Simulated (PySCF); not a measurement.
## Electronic structure of C₅H₁₀OSi (SMILES O=C[SiH2]C1CCC1) in real space

```
atom    x (Å)    y (Å)    z (Å)
   O   3.3746  -1.2050   0.1144
   C   2.8255  -0.2261   0.5519
  Si   1.3705   0.6738  -0.3169
   C  -0.1813   0.3638   0.7383
   C  -0.7484  -1.0701   0.6579
   C  -1.8771  -0.5545  -0.2435
   C  -1.4878   0.8865   0.1074
   H   3.1702   0.1905   1.5257
   H   1.6888   2.1065  -0.3253
   H   1.2261   0.1321  -1.6666
   H  -0.0244   0.7137   1.7618
   H  -0.0993  -1.8274   0.2214
   H  -1.1078  -1.4346   1.6192
   H  -1.7161  -0.7883  -1.2940
   H  -2.8851  -0.8567   0.0338
   H  -1.3775   1.5682  -0.7339
   H  -2.1580   1.3397   0.8363
```

Geometry: GFN2-xTB.

Theory: B3LYP/def2-SVPD, SCF density, gas phase (PySCF 2.14.0).

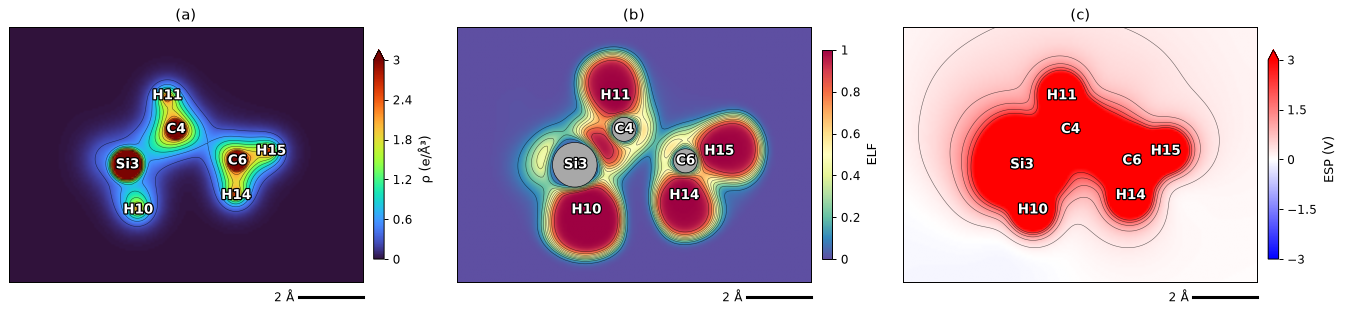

Figure 1. (a) electron density; (b) ELF; (c) electrostatic potential on the plane of atoms H14, C6 and H15. Grey discs cover the atomic cores in the ELF map.

**Describe what can be read from this map.**

- Atoms in the plane: Si, C and H.
- C–Si (1.90 Å): the density is about 0.93 e/Å³ at the midpoint; the ELF peaks at about 0.95 between the atoms (a shared electron pair).
- C–H (1.09 Å): the density is about 2 e/Å³ at the midpoint; the ELF climbs to about 1 towards the hydrogen, as it does in any bond to H (an ordinary covalent bond to hydrogen).
- Si–H (1.46 Å): the density is about 0.79 e/Å³ at the midpoint; the ELF climbs to about 1 towards the hydrogen.
- The potential has no marked negative region in this plane.

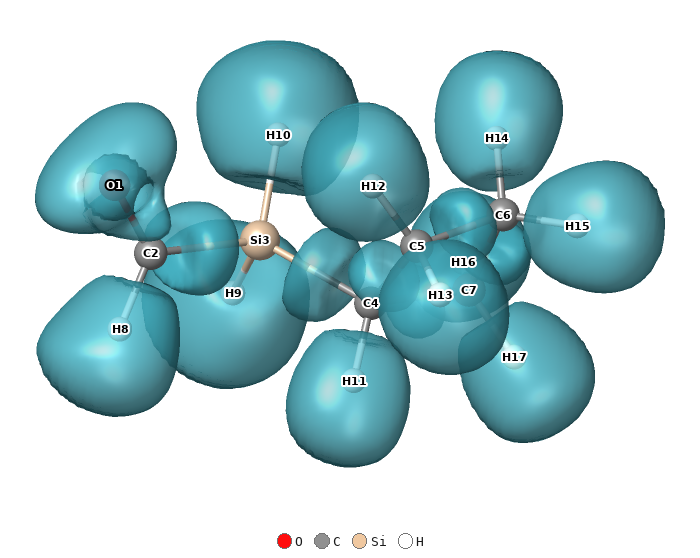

Figure 2. Isosurface of the electron localisation function at 0.75 (cyan), seen from one side. Core shells and regions of very low density are left out.

**Where are the electrons localised?**

The surface consists of four regions between bonded C–C atoms (shared pairs), two regions between bonded C–Si atoms (shared pairs), ten regions around hydrogen nuclei and one region on O in which the atom's valence shell and bonds are merged. Along the contacts the grid gives the following. C–O (1.20 Å): the ELF peaks at about 0.85 between the atoms; a multiple bond. C–C (1.53 Å): the ELF peaks at about 0.95 between the atoms; localised, covalent bonding.

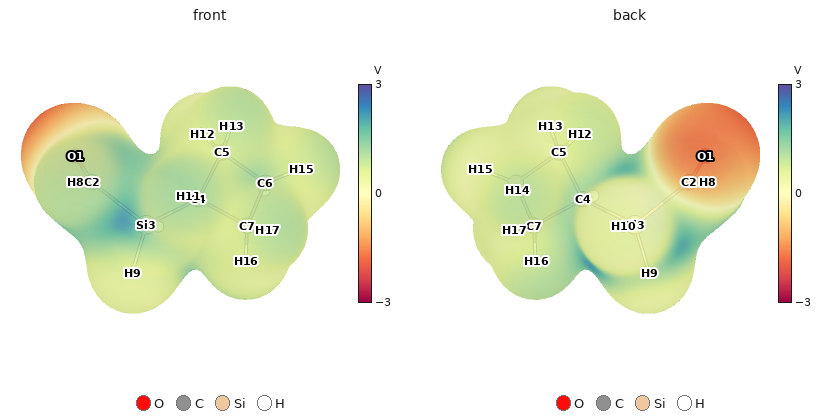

Figure 3. The molecular electrostatic potential painted on the density surface at 0.004 e/bohr³, seen from the front and from behind; red is negative and blue positive.

**Which sites attract a positive test charge, and which a negative one?**

A positive charge is drawn to the negative regions and a negative charge to the positive ones. The most negative region (about −1.8 V) lies over O1, the most positive (about +2.1 V) over Si3. O1 is a likely acceptor of a hydrogen bond.

**How polar is the molecule by this calculation?**

Its dipole moment is 2.99 D.

Cost: the TDDFT B3LYP/def2-SVPD run behind this (17 atoms in its input) took 89 s on one thread of Arm Neoverse N1, with a peak memory of 0.85 GiB. The host was shared, so the time is rough.
